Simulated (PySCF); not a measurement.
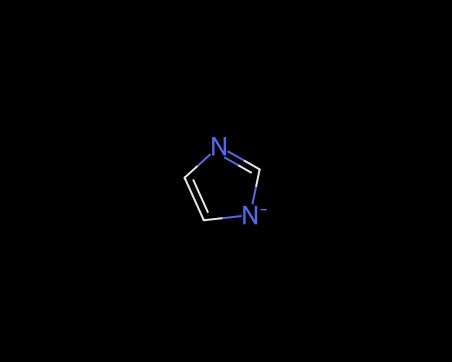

The drawing above gives the connectivity. Charge −1, singlet. The geometry was computed by an optimisation with PBE0-D3(BJ)/def2-SVP. No frequency run is at hand to confirm it as a minimum.

Describe the 3D structure.

Formula C₃H₃N₂⁻. As SMILES it reads `c1c[n-]cn1`. Independent rings (smallest set): 1 of 5 members, 1 of them aromatic. The point group is C2v. All atoms lie on one plane. Coordination: 3 C trigonal planar; 2 N bent.

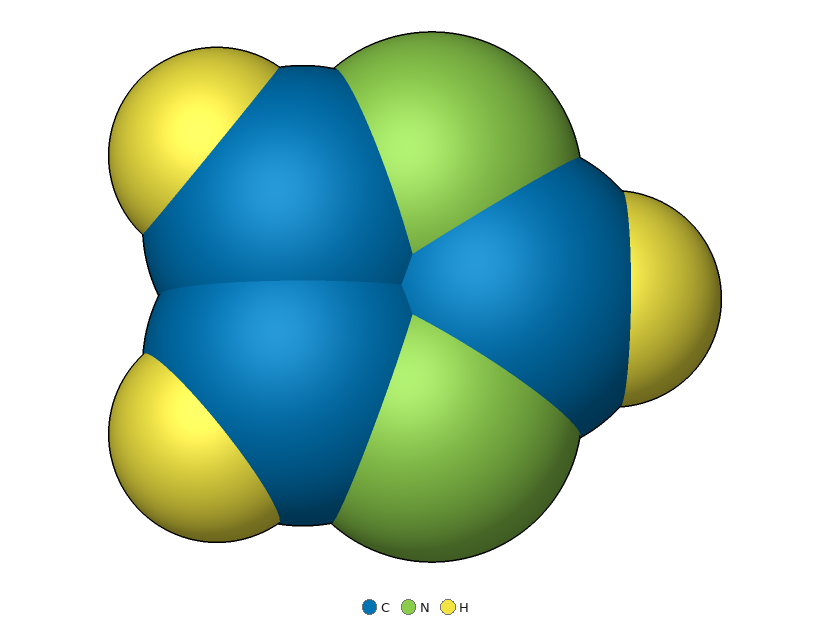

Timing: the PBE0-D3(BJ)/def2-SVP geometry optimisation behind this (8 atoms in its input) needed 19 s on one thread of Intel Xeon Platinum 8488C, with a peak memory of 0.34 GiB. The host was shared, so the time is rough.
